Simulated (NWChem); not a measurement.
**Run report: GeHF, single-point calculation**

System: GeHF.
Method: MP2/3-21G, RHF (NWChem 7.3.0).

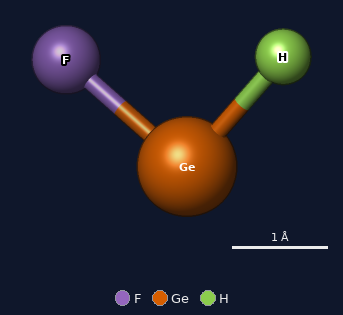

*The structure (ball-and-stick view, seen at a tilt). Sticks mark near contacts.*

### Input file
```
start test
memory 2200 mb

geometry units au noautosym nocenter noautoz
   F    2.98455785  -3.34213183  -7.87891072
   Ge   6.19663873  -2.80359768  -7.23765106
   H    5.68323794  -1.67888938  -4.45877100
end

basis spherical bse
   * library 3-21G
end

scf
   thresh 1e-08
   maxiter 80
   print low
end

mp2
   freeze core 10
   tight
end

task mp2
```

Run as:
```bash
nwchem test.nw > test.out
```

### The program's output
```
Northwest Computational Chemistry Package (NWChem) 7.3.0
             --------------------------------------------------------

           Job information
           ---------------

    nwchem branch   = 7.3.0
    use scalapack   = T
    input           = test.nw
    prefix          = test.
    data base       = ./test.db
    status          = startup
    nproc           =        1

           Memory information
           ------------------

    heap     =     72089596 doubles =      550.0 Mbytes
    stack    =     72089601 doubles =      550.0 Mbytes
    global   =    144179200 doubles =     1100.0 Mbytes (distinct from heap & stack)
    total    =    288358397 doubles =     2200.0 Mbytes
    verify   = yes
    hardfail = no

           Directory information
           ---------------------

  0 permanent = .
  0 scratch   = .

                                NWChem Input Module
                                -------------------

                             Geometry "geometry" -> ""
                             -------------------------

 Output coordinates in a.u. (scale by  1.000000000 to convert to a.u.)

  No.       Tag          Charge          X              Y              Z
 ---- ---------------- ---------- -------------- -------------- --------------
    1 F                    9.0000     2.98455785    -3.34213183    -7.87891072
    2 Ge                  32.0000     6.19663873    -2.80359768    -7.23765106
    3 H                    1.0000     5.68323794    -1.67888938    -4.45877100

      Atomic Mass
      -----------

      F                 18.998400
      Ge                73.921900
      H                  1.007825

 Effective nuclear repulsion energy (a.u.)      99.2126416719

            Nuclear Dipole moment (a.u.)
            ----------------------------
        X                 Y               Z
 ---------------- ---------------- ----------------
   230.8366979500  -121.4732016100  -306.9738014000

            XYZ format geometry
            -------------------
     3
 geometry
 F                     1.57936011    -1.76858013    -4.16934030
 Ge                    3.27912024    -1.48360011    -3.83000028
 H                     3.00744022    -0.88843006    -2.35948017

 ==============================================================================
                                internuclear distances
 ------------------------------------------------------------------------------
       center one      |      center two      | atomic units |       a.u.
 ------------------------------------------------------------------------------
    2 Ge               |   1 F                |     3.31944  |     3.31944
    3 H                |   2 Ge               |     3.04150  |     3.04150
 ------------------------------------------------------------------------------
                         number of included internuclear distances:          2
 ==============================================================================

 ==============================================================================
                                 internuclear angles
 ------------------------------------------------------------------------------
        center 1       |       center 2       |       center 3       |  degrees
 ------------------------------------------------------------------------------
    1 F                |   2 Ge               |   3 H                |    94.20
 ------------------------------------------------------------------------------
                            number of included internuclear angles:          1
 ==============================================================================

 Summary of "ao basis" -> "" (spherical)
 ------------------------------------------------------------------------------
       Tag                 Description            Shells   Functions and Types
 ---------------- ------------------------------  ------  ---------------------
 *                           3-21G                    on all atoms

                      Basis "ao basis" -> "ao basis" (spherical)
                      -----
  [basis functions not shown]

 Summary of "ao basis" -> "ao basis" (spherical)
 ------------------------------------------------------------------------------
       Tag                 Description            Shells   Functions and Types
 ---------------- ------------------------------  ------  ---------------------
 F                           3-21G                   5        9   3s2p
 Ge                          3-21G                  10       22   5s4p1d
 H                           3-21G                   2        2   2s

                                 NWChem SCF Module
                                 -----------------

  ao basis        = "ao basis"
  functions       =    33
  atoms           =     3
  closed shells   =    21
  open shells     =     0
  charge          =   0.00
  wavefunction    = RHF
  input vectors   = atomic
  output vectors  = ./test.movecs
  use symmetry    = F
  symmetry adapt  = F

 Forming initial guess at       0.0s

 Starting SCF solution at       0.1s

       Final RHF  results
       ------------------

         Total SCF energy =  -2164.824225333314
      One-electron energy =  -3221.715117099586
      Two-electron energy =    957.678250094385
 Nuclear repulsion energy =     99.212641671886

        Time for solution =      0.9s

                   NWChem MP2 Semi-direct Energy/Gradient Module
                   ---------------------------------------------

  Basis functions       =     33
  Molecular orbitals    =     33
  Frozen core           =     10
  Frozen virtuals       =      0
  Active alpha occupied =     11
  Active beta occupied  =     11
  Active alpha virtual  =     12
  Active beta virtual   =     12
  Use MO symmetry       = F
  Use skeleton AO sym   = F

  AO/Fock/Back tols     =   1.0D-11  1.0D-11  1.0D-11

 GA uses MA = F    GA memory limited = T

 Available:
  local mem=  1.26D+08
 global mem=  1.44D+08
 local disk=  0.00D+00
   1 passes of  11:        2097152                       5587                    251447.
   1 passes of  11: M    126154556           G      144177022           F     124057404.

 Semi-direct pass number   1 of   1  for RHF alpha+beta  at        0.9s
 Done moints_semi at        1.0s
 Done maket at        1.0s
 Done multipass loop at        1.0s

          -------------------------------------------
          SCF energy               -2164.824225333314
          Correlation energy          -0.163402272583
          Singlet pairs               -0.105857643876
          Triplet pairs               -0.057544628707
          Total MP2 energy         -2164.987627605898
          -------------------------------------------

          ---------------------------------------------------
                    Spin Component Scaled (SCS) MP2
          Same spin pairs                     -0.038363085805
          Same spin scaling factor             0.333333333333
          Opposite spin pairs                 -0.125039186778
          Opposite spin scaling fact.          1.200000000000
          SCS-MP2 correlation energy          -0.162834719402
          Total SCS-MP2 energy             -2164.987060052717
          ---------------------------------------------------

 -----------------------
 Task  times  cpu:        1.0s     wall:        1.0s
 Total times  cpu:        1.0s     wall:        1.0s
```

### Results in brief

| quantity | value |
| --- | --- |
| outcome | converged |
| total energy | −2164.987628 hartree |
| SCF energy | −2164.824225 hartree |
| correlation energy | −0.163402 hartree |
| basis functions | 33 |
| hardware | 1 thread of Intel Xeon (Granite Rapids), 16 GiB of memory available, shared host |
| wall time | 1.6 s |
| peak memory | 0.1 GiB |
